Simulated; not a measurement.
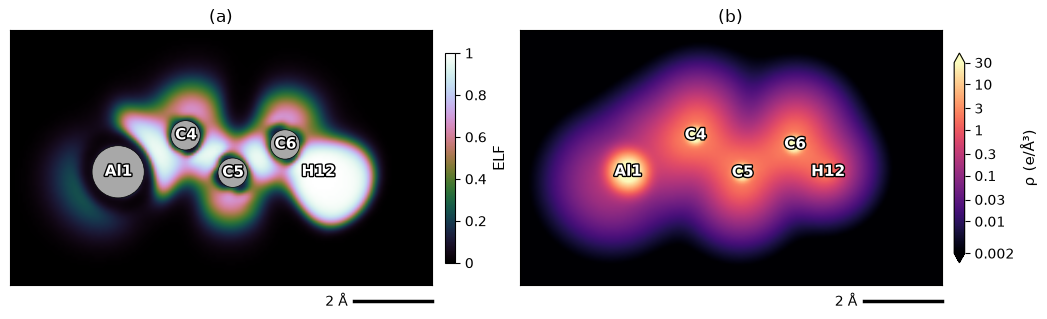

Figure. C3H9Al. (a) electron localisation function; (b) total electron density on the plane of atoms Al1, C4 and C5. Grey discs cover the atomic cores in the ELF map.

Geometry: r2SCAN-D4/def2-SVP.

Computed with RKS PBE0-D4/def2-TZVP.

```xyz
13

Al    1.1598    1.9551    0.7906
H     2.7541    1.9777    0.8182
H     0.3771    3.3426    0.7145
C     0.1757    0.2518    0.7733
C    -0.1607   -0.2403   -0.6507
C    -0.9284   -1.5606   -0.6665
H    -0.7669    0.3558    1.3452
H     0.7608   -0.5307    1.2938
H     0.7684   -0.3614   -1.2403
H    -0.7548    0.5250   -1.1860
H    -1.8834   -1.4654   -0.1236
H    -1.1549   -1.8914   -1.6935
H    -0.3471   -2.3583   -0.1749
```

Read the bonding off the picture.

The plane passes through Al, C and H nuclei. C–C (1.53 Å): ρ at the midpoint is about 1.6 e/Å³; the ELF peaks at about 0.95 between the atoms, as expected for a covalent bond. C–Al (1.97 Å): ρ at the midpoint is about 0.71 e/Å³; the ELF peaks at about 0.95 between the atoms, as expected for a shared but strongly polarised pair. C–H (1.10 Å): the density is about 2 e/Å³ at the midpoint; the ELF climbs to about 1 towards the hydrogen, as it does in any bond to H; a covalent bond by its length.

The PBE0-D4/def2-TZVP single point behind this (13 atoms in its input) took 1.8 s of wall time on 4 threads of Intel Xeon Platinum 8259CL. The command was `dft run in.yaml --threads 4 --pin off --events-out ev --progress --plain --max-ram 3916MiB`. The host was shared, so the time is rough. The program was a development build.
